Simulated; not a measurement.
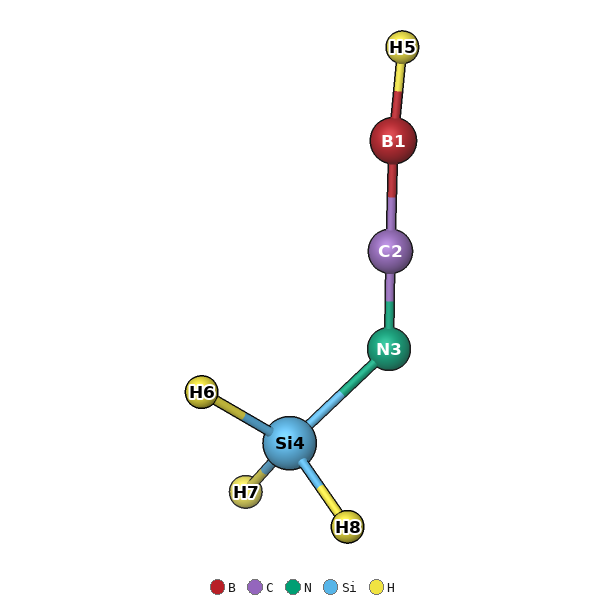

The atoms are numbered. The computed structure is the end point of a PBE0-D4/def2-TZVP optimisation. No frequency run is at hand to confirm it as a minimum.

Describe the coordination of atom 2.

C2 has 2 neighbours (B1 at 1.39, N3 at 1.23 Å); the arrangement is linear.

How are the neighbours of atom 4 arranged?

Si4 has 4 neighbours (N3 at 1.76, H6 at 1.49, H7 at 1.48, H8 at 1.48 Å); the arrangement is tetrahedral.

What is the geometry at B1?

B1 has 2 neighbours (C2 at 1.39, H5 at 1.17 Å); the arrangement is linear.

What is the geometry at N3?

N3 has 2 neighbours (C2 at 1.23, Si4 at 1.76 Å); the arrangement is bent.

Cost: the PBE0-D4/def2-TZVP run behind this (8 atoms in its input) took 32 s of wall time on 2 threads of Arm Neoverse V1. The host was shared with other jobs. The program was a development build.
